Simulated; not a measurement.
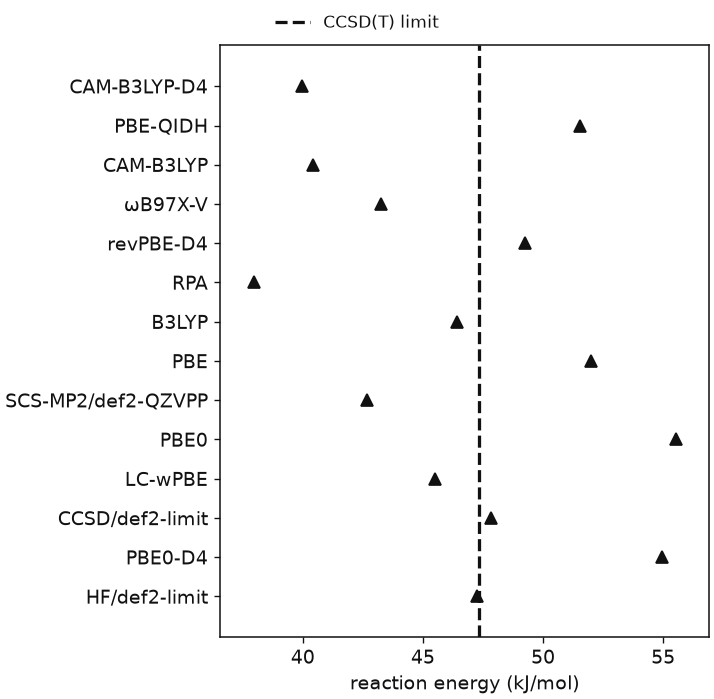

Electronic reaction energy of GaH₃SeO ([OH][GaH][SeH]) + CH₄O (CO) → CH₅GaO₂ (C[O][GaH][OH]) + H₂Se ([SeH2]) (SMILES in brackets) at several levels (functionals in def2-TZVPP unless a basis is named), isolated molecules at PBE0-D4 triple-zeta geometries, minima by their frequencies, no zero-point or thermal terms. The line is frozen-core CCSD(T) at the basis limit (MP2 extrapolated from triple and quadruple zeta, plus CCSD(T) less MP2 in a smaller set). PBE-QIDH and RPA hold a correlation term that converges slowly with the basis, so part of the distance to the limit is basis error. No dispersion term is added to PBE-QIDH, CAM-B3LYP, B3LYP, PBE, PBE0 and LC-wPBE. The distance of SCS-MP2/def2-QZVPP to the limit includes basis error. The limit lies 4.9 kJ/mol from CCSD(T)/def2-TZVPP, so the line itself is uncertain by a part of that.

### What range do the values span, the line included?

From 38.0 kJ/mol (RPA) to 55.5 kJ/mol (PBE0).

### Give the values.

```tsv
level	kJ/mol	less CCSD(T) limit
CAM-B3LYP-D4	40.0	−7.4
PBE-QIDH	51.6	4.2
CAM-B3LYP	40.4	−6.9
ωB97X-V	43.3	−4.1
revPBE-D4	49.2	1.9
RPA	38.0	−9.4
B3LYP	46.4	−0.9
PBE	52.0	4.7
SCS-MP2/def2-QZVPP	42.7	−4.6
PBE0	55.5	8.2
LC-wPBE	45.5	−1.8
CCSD/def2-limit	47.8	0.5
PBE0-D4	54.9	7.6
HF/def2-limit	47.2	−0.1
CCSD(T) limit	47.3	0.0
```

Caveats: no scalar relativity up to krypton; outer-core shells are correlated without core-valence functions, which makes the correlated values less sure; one conformer of each flexible molecule.
